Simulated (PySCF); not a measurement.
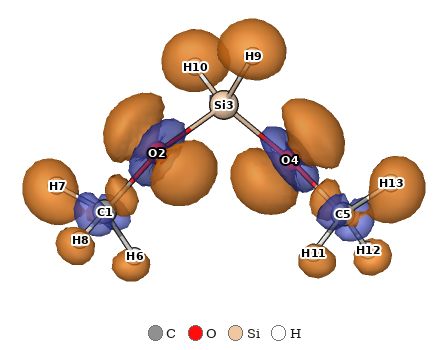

Figure 1: C$_{2}$H$_{8}$O$_{2}$Si, SMILES `CO[SiH2]OC`. Fukui function f⁻ = ρ(N) − ρ(N−1) at fixed geometry, surfaces at ±0.03 e/Å³ (orange positive, blue negative).

Level of theory: PBE0/def2-TZVP (PySCF), at a geometry from GFN2-xTB. No frequency check shows the geometry to be a minimum.

Input

```python
import numpy as np
from pyscf import gto, scf, dft
from pyscf.scf import atom_ks, atom_hf
from scipy.linalg import block_diag

def solve(mol, dm0=None, hcore=None):
    mf = (dft.UKS if mol.spin else dft.RKS)(mol, xc='pbe0')
    mf.grids.level = 3
    mf = mf.density_fit(auxbasis='def2-universal-jkfit')
    mf.conv_tol, mf.max_cycle = 1e-8, 80
    if hcore is not None:
        mf.get_hcore = lambda *args: hcore
    mf.kernel(dm0)
    if not mf.converged:
        mf = mf.newton().run(mf.mo_coeff, mf.mo_occ, max_cycle=30)
    assert mf.converged, 'SCF not converged'
    return mf

mol = gto.M(atom='''
C      2.02320    -0.89073     0.21095
O      1.28175     0.06648    -0.48661
Si    -0.00014     0.93920    -0.00008
O     -1.28167     0.06626     0.48680
C     -2.02306    -0.89078    -0.21105
H      1.37404    -1.59720     0.73425
H      2.67344    -0.40693     0.94394
H      2.63846    -1.43297    -0.50894
H     -0.19318     1.67649    -1.23790
H      0.19317     1.67613     1.23858
H     -1.37386    -1.59706    -0.73457
H     -2.63828    -1.43328     0.50868
H     -2.67333    -0.40680    -0.94389
''', basis='def2-tzvp', charge=0, spin=0, verbose=4)
mf = solve(mol)
out = dict(e0=mf.e_tot, dm0=mf.make_rdm1(), c=mf.mo_coeff, occ=mf.mo_occ, eps=mf.mo_energy)
for name, dq, spin in [('cation', 1, 1)]:
    ion = mol.copy().set(charge=mol.charge + dq, spin=spin).build()
    mi = solve(ion)
    if spin and dq > 0 and mol.nao < 130:
        c, _, stable, _ = mi.stability(return_status=True)
        if not stable:
            mi = solve(ion, mi.make_rdm1(c, mi.mo_occ))
    print(name, 'vertical energy change / eV', (mi.e_tot - mf.e_tot) * 27.211386)
    out.update({'e_' + name: mi.e_tot, 'dm_' + name: mi.make_rdm1(), 's2_' + name: mi.spin_square()[0], 'eps_' + name: mi.mo_energy, 'occ_' + name: mi.mo_occ})
# spherically averaged free atoms, for the promolecule
atm = atom_ks.get_atm_nrks(mol, xc='pbe0')
pro = block_diag(*[(atm[a[0]][2] * atm[a[0]][3]) @ atm[a[0]][2].T for a in mol._atom])
np.savez('result.npz', pro=pro, **out)
```

Launched as:

```sh
OMP_NUM_THREADS=1 python input.py
```

The run took 67 s on 1 thread of Intel(R) Xeon(R) 6975P-C (Granite Rapids) (shared host), peak memory 0.91 GiB.

Partitions, critical points and surface values were worked out afterwards from this run's density.

Question: Which atoms respond most to the removal of an electron?

Answer: f⁻ (Hirshfeld-condensed) is largest on O2 and O4 (0.14 each), Si3 (0.13) and H9 and H10 (0.09 each); the vertical ionisation energy is 10.22 eV (the stability of the cation's solution wasn't checked). Condensed values hint at sites of electrophilic attack but needn't mark the atom that reacts. Shares this close don't rank the sites. Orbital relaxation makes it negative in places (0.17 e in all).

| atom | f⁻ | charge |
| --- | --- | --- |
| C1 | +0.05 | −0.04 |
| O2 | +0.14 | −0.23 |
| Si3 | +0.13 | +0.43 |
| O4 | +0.14 | −0.23 |
| C5 | +0.05 | −0.04 |
| H6 | +0.04 | +0.04 |
| H7 | +0.07 | +0.04 |
| H8 | +0.04 | +0.05 |
| H9 | +0.09 | −0.08 |
| H10 | +0.09 | −0.08 |
| H11 | +0.04 | +0.04 |
| H12 | +0.04 | +0.05 |
| H13 | +0.07 | +0.04 |
